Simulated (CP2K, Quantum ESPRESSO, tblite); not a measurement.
## C(110) slab, H on the bottom face, stepped (156 atoms) in tblite

How near does tblite come to plane waves for C(110) slab, H on the bottom face, stepped (156 atoms)?

Main program and level: tblite 0.8.0; the method is named at each step.

**1. Set-up**

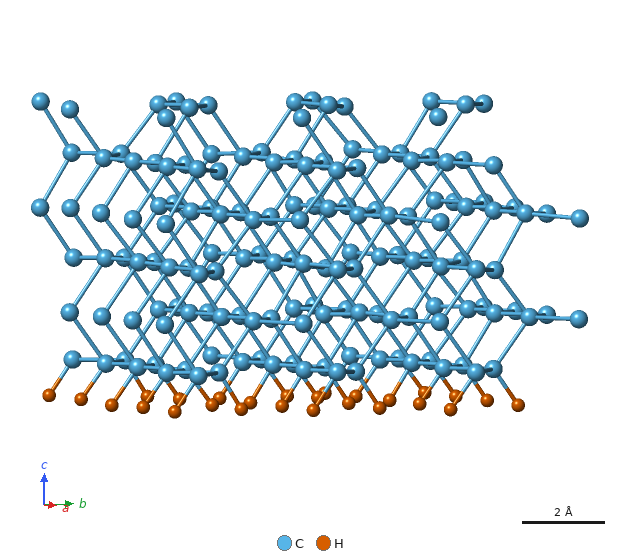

Start, viewed from the side, with the c axis up; carbon blue, hydrogen orange. Bonds to atoms that aren't drawn are left out. Some periodic images of atoms are drawn too.

The cell holds 156 atoms: 132 C and 24 H. Cell: a = 10.089 Å, b = 10.701 Å, c = 17.196 Å, α = 90.0°, β = 90.0°, γ = 90.0°. It derives from C (diamond-structure). Diamond-structure C (a = 3.567 Å), (110) slab of 6 atomic planes, 4 x 3 surface cells, H on the broken bonds of the bottom face, 10 Å of vacuum; the top repeat layer removed from part of the cell (two steps); displaced by a Gaussian of 0.02 Å. Then every atom was moved at random, 0.03 Å r.m.s. a Cartesian component (hydrogen 0.6 of that). Regions: slab, 132 atoms (132 C); hydrogen, 24 atoms (24 H). Vacuum lies along c.

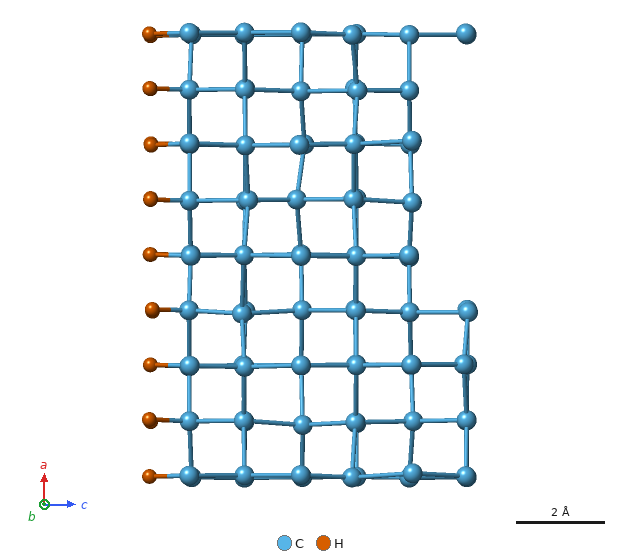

A slice 6 Å thick through the middle of the cell. Bonds to atoms that aren't drawn are left out.

The yardstick, on the same geometry:

* method: Kohn-Sham DFT, PBE, SSSP efficiency 1.3.0 pseudopotentials, plane waves (Quantum ESPRESSO 7.5); sssp-pbe-1.3.0-efficiency, cutoffs 60/480 Ry, Γ point
* r.m.s. force component: 1.777 eV/Å
* longest force: 6.825 eV/Å
* time: 7.5 min on 4 MPI ranks of Arm Neoverse V2, shared host
* CPU time: 30 min

**2. GFN2-xTB**

Method: GFN2-xTB tight binding, diagonalisation.

run.py

```python
import numpy as np
from ase.io import read
from tblite.ase import TBLite

atoms = read("structure.xyz")
atoms.calc = TBLite(method="GFN2-xTB", electronic_temperature=580, accuracy=1.0, max_iterations=250, mixer_damping=0.1, verbosity=1)
energy = atoms.get_potential_energy()
forces = atoms.get_forces()
print(f"energy {energy:.6f} eV")
print("forces (eV/A)")
for i, (a, f) in enumerate(zip(atoms, forces)):
    print(f"{i:4d} {a.symbol:2s} {f[0]:10.5f} {f[1]:10.5f} {f[2]:10.5f}")
print("charges (e)")
print(np.array2string(atoms.get_charges(), precision=4, suppress_small=True, max_line_width=110, threshold=100000))
```

structure.xyz

```xyz
156
Lattice="10.08900 0.00000 0.00000 0.00000 10.70100 0.00000 0.00000 0.00000 17.19561" Properties=species:S:1:pos:R:3 pbc="T T T"
C 8.79720 1.82891 5.90411
C 0.00666 0.87235 5.88485
C 10.04834 0.02301 7.15372
C 8.83110 2.70596 7.15888
C 8.87681 1.70381 8.40384
C 0.01221 0.89578 8.39266
C 0.01877 0.02836 9.63642
C 8.84079 2.70050 9.65190
C 8.87085 1.79627 10.86126
C 0.02280 0.84302 10.97716
C 10.08850 0.04687 12.24843
C 1.24337 1.83576 5.90480
C 2.50863 0.92788 5.88210
C 2.52336 10.68859 7.15802
C 1.24932 2.70232 7.13962
C 1.27263 1.80269 8.42998
C 2.55766 0.89867 8.48087
C 2.55221 10.70046 9.72773
C 1.21118 2.72426 9.68835
C 1.26597 1.72254 10.99350
C 2.50147 0.87470 10.94466
C 2.48886 0.00310 12.15609
C 1.27061 2.68509 12.19341
C 8.81254 5.35863 5.88210
C 10.06832 4.47420 5.93283
C 10.05853 3.60121 7.13515
C 8.82152 6.27763 7.14237
C 8.77561 5.32460 8.42258
C 10.07165 4.48425 8.45543
C 10.08184 3.50404 9.68938
C 8.79498 6.21696 9.71311
C 8.79277 5.39641 10.89308
C 10.05994 4.47345 10.89462
C 10.06933 3.56193 12.20269
C 3.79356 1.80023 5.89569
C 5.07487 0.92146 5.90308
C 5.03744 0.00867 7.15509
C 3.76764 2.67611 7.16008
C 3.82686 1.75882 8.43101
C 5.11805 0.93270 8.48535
C 5.01998 10.69372 9.70211
C 3.79780 2.71763 9.65774
C 3.75886 1.80708 10.86298
C 4.99627 0.83981 10.96323
C 3.79619 2.67001 12.21335
C 1.25840 5.34750 5.88503
C 2.50792 4.46242 5.87677
C 2.53365 3.55680 7.11124
C 1.27000 6.18989 7.12053
C 1.17164 5.33787 8.46299
C 2.52598 4.49934 8.43084
C 2.55181 3.63331 9.68113
C 1.23328 6.20669 9.66514
C 1.25759 5.35596 10.98301
C 2.53829 4.46414 10.93555
C 2.55191 3.55926 12.21353
[... 96 atom lines left out ...]
H 3.76340 9.56605 5.01579
H 5.05530 7.44222 4.99928
H 6.32338 9.55353 5.01854
H 7.54566 7.41472 5.01080
```

Launch:

```sh
OMP_NUM_THREADS=1 python run.py > output.txt
```

Log:

```text
------------------------------------------------------------
  cycle        total energy    energy error   density error
------------------------------------------------------------
      1     -293.3499041831  -2.9694112E+02   9.8957571E-02
      2     -294.3739888164  -1.0240846E+00   1.0093579E-01
      3     -294.7852810304  -4.1129221E-01   8.9226803E-02
      4     -294.4760026367   3.0927839E-01   8.8020335E-02
      5     -294.6365897740  -1.6058714E-01   5.2557665E-02
      6     -294.5820085109   5.4581263E-02   3.8751382E-02
      7     -294.7325121159  -1.5050360E-01   2.8245651E-02
      8     -294.9029869497  -1.7047483E-01   1.3413987E-02
      9     -294.9238709537  -2.0884004E-02   9.0477615E-03
     10     -294.9253049519  -1.4339982E-03   8.1933641E-03
     11     -294.9323660812  -7.0611293E-03   5.7066017E-03
     12     -294.9345498514  -2.1837702E-03   4.3916805E-03
     13     -294.9364235952  -1.8737439E-03   3.2107406E-03
     14     -294.9366147438  -1.9114852E-04   2.6115636E-03
     15     -294.9371258434  -5.1109959E-04   1.8050178E-03
     16     -294.9372961473  -1.7030392E-04   1.3550588E-03
     17     -294.9373512954  -5.5148132E-05   9.0930088E-04
     18     -294.9373732721  -2.1976713E-05   5.9626035E-04
     19     -294.9373813699  -8.0978307E-06   3.9365417E-04
     20     -294.9374032832  -2.1913277E-05   2.1608935E-04
     21     -294.9374045585  -1.2752492E-06   1.7263192E-04
     22     -294.9374051968  -6.3836995E-07   1.2213134E-04
     23     -294.9374054412  -2.4432092E-07   7.6050765E-05
     24     -294.9374059037  -4.6257992E-07   4.1452430E-05
     25     -294.9374061033  -1.9959066E-07   3.1773817E-05
     26     -294.9374063691  -2.6573554E-07   1.4610224E-05
------------------------------------------------------------
energy -8025.655618 eV
forces (eV/A)
   0 C     0.74143   -2.89410    0.05209
   1 C    -1.09460    3.04302    1.39240
   2 C     1.97063   -0.66796   -0.88569
   3 C    -0.78814   -1.33124   -0.08434
   4 C    -2.43607    4.04875   -0.07840
   5 C     0.79527   -0.39849    0.61668
   6 C     0.40515   -2.07542    1.99397
   7 C    -0.05236   -2.14376    0.82446
   8 C    -0.63292   -2.18982    1.10888
   9 C    -1.86493    1.65688   -0.49814
  10 C     2.47688   -3.00062   -1.46046
  11 C     0.14063   -2.83963    0.23485
  12 C     0.38680    0.45038    1.65462
  13 C     0.11077    1.46463    0.31630
  14 C     0.07780    0.04605    0.78332
  15 C     0.11779    0.07827   -0.16361
  16 C    -0.78580   -0.19939   -1.65610
  17 C    -0.30180   -1.08613   -1.65776
  18 C     3.10999   -2.15521    0.24572
  19 C    -0.10552    1.61026    0.20879
  20 C     0.73690    1.99444    1.59736
  21 C     1.79183   -5.54155   -0.96976
  22 C    -1.89255    4.39819   -1.82799
  23 C     0.03848   -0.73522    1.11485
[...]
148 H    -0.01836   -0.06118   -0.73362
 149 H    -0.01113    0.49143    0.15683
 150 H    -0.14813   -0.07554   -0.16490
 151 H    -0.09631   -0.43197   -0.80703
 152 H     0.10704   -0.69645    0.14589
 153 H    -0.10205    0.04576   -0.19513
 154 H    -0.16628    0.27642   -0.73863
 155 H     0.17878   -0.17840   -0.63261
charges (e)
[-0.0404 -0.0415  0.0068 -0.0015  0.0014  0.016   0.002   0.0228 -0.0564  0.0486 -0.1301 -0.0311 -0.0379
 -0.0043  0.0027 -0.0036 -0.0029  0.006  -0.0054  0.0375  0.0468  0.0082  0.0073 -0.034  -0.0242  0.0042
 -0.0015 -0.0046  0.0012  0.0225  0.0299 -0.0441  0.0366 -0.1126 -0.0366 -0.0243 -0.0018  0.0011  0.0022
  0.001   0.0299  0.0112  0.0375 -0.0719 -0.1088 -0.0253 -0.0331  0.0005  0.0004  0.0094 -0.0075  0.0019
 -0.0041  0.0345  0.0329 -0.0034 -0.0134 -0.0313 -0.0292 -0.0052  0.0149 -0.0058  0.0168 -0.0052  0.0188
 -0.0338  0.0349 -0.0978 -0.0299 -0.0397 -0.0054  0.0052  0.0174  0.0095  0.003   0.0227 -0.0135 -0.0278
 -0.0338 -0.0287  0.0065 -0.0052 -0.0004 -0.0001  0.0226  0.0156  0.0499 -0.0572 -0.0991 -0.0339 -0.029
  0.0035 -0.0051 -0.0045  0.0064 -0.0007  0.0007  0.0497  0.0356  0.0412 -0.0288 -0.0455 -0.0373  0.0017
  0.0178  0.0092  0.0077  0.0395  0.0215 -0.0405 -0.0179 -0.0333 -0.027  -0.0107 -0.0007  0.002  -0.001
  0.0171  0.0115  0.0481 -0.0509 -0.1383 -0.038  -0.0367  0.0114 -0.0007  0.0089  0.0048  0.0254  0.0301
 -0.0226 -0.017   0.0385  0.0439  0.0435  0.0397  0.0383  0.033   0.044   0.0291  0.0359  0.0394  0.0372
  0.0345  0.0406  0.051   0.0509  0.0392  0.0447  0.0413  0.0409  0.0502  0.0359  0.0364  0.0483  0.045 ]
```

Banners, paths, timers and routine set-up lines are dropped from the logs unmarked, and long logs keep their key lines alone; longer cuts are marked.

Numbers from this run, and their distance from the reference:

- r.m.s. force component: 1.75 eV/Å
- r.m.s. difference of force components: 286.3 meV/Å
- longest difference of force vectors: 1464 meV/Å
- force difference over r.m.s. force: 16.11 %
- slope of forces against the reference's: 0.9721
- correlation of force components: 0.9869

Length of the force difference by element (eV/Å):

| element | atoms | mean | most |
| --- | --- | --- | --- |
| C | 132 | 0.42 | 1.5 |
| H | 24 | 0.34 | 0.47 |

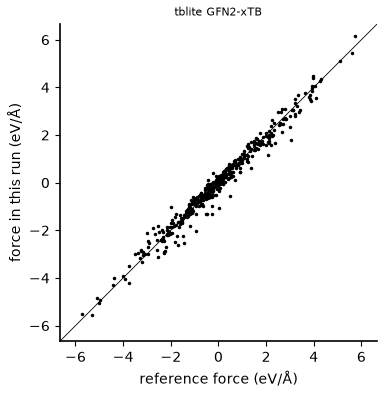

Force components against those of the reference; the line marks equality.

A closer look about H146, picked at random: 9 atoms, nearest first, numbered in the order of the input, with positions taken from that point.

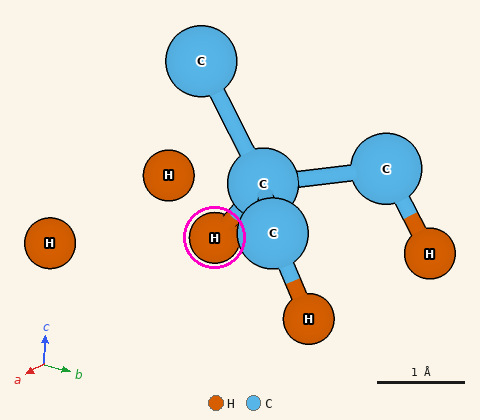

The atoms of the table, within 2.5 Å (arrows a, b, c point along x, y, z); some may hide others; the central atom is ringed.

| atom | x | y | z | distance (Å) | Mulliken charge (e) | Fx | Fy | Fz (eV/Å) |
| --- | --- | --- | --- | --- | --- | --- | --- | --- |
| H146 | 0.00 | 0.00 | 0.00 | 0.00 | 0.05 | 0.14 | -0.61 | -1.46 |
| C70 | -0.01 | 0.61 | 0.84 | 1.04 | -0.04 | 1.12 | 2.12 | 3.22 |
| H155 | -1.22 | -1.42 | 0.00 | 1.87 | 0.05 | -0.17 | 0.28 | -0.74 |
| H143 | 1.29 | -1.43 | -0.02 | 1.92 | 0.04 | -0.06 | -0.46 | 0.17 |
| C69 | -1.24 | 1.51 | 0.85 | 2.13 | -0.03 | 0.27 | 0.39 | 1.06 |
| C71 | 0.02 | -0.28 | 2.14 | 2.16 | -0.01 | -1.66 | 0.97 | -0.26 |
| C1 | 1.25 | 1.56 | 0.88 | 2.19 | -0.04 | 0.74 | -2.89 | 0.05 |
| H133 | 1.29 | 2.12 | -0.02 | 2.48 | 0.04 | -0.06 | 0.21 | -0.44 |
| H145 | -1.21 | 2.17 | -0.02 | 2.49 | 0.04 | -0.19 | -0.59 | 0.10 |

Atoms are counted from 1 here, from 0 in the log.

Forces lie 16 % from the reference's.

**3. What came out**

```
force difference from the reference : tblite GFN2-xTB, 16 %
```

In words: Tight binding differs by 16 % (tblite GFN2-xTB); it is another model, with fitted parameters of its own, and the xTB methods hold dispersion. Periodic xTB results under one method name differ between programs and library versions. The runs have no spin polarisation, so any moments at edges, vacancies or dangling bonds can't form. The electronic-structure runs sample only Γ, in a cell whose shortest periodic width is 10 Å, which is coarse for a cell with partly filled levels.

[Also dropped from logs without a mark: logging warnings of Python, and SIESTA's first energy breakdown and zero terms.]

[Logs are printed without paths, hosts, clocks, repeated set-up lines and the standing remarks that a program may print on its own settings, such as how far it seeks lower states.]

[Hosts, paths, dates, database ids (printed as entryN), source tags and the programs' standing remarks are cut or masked in the printed files.]
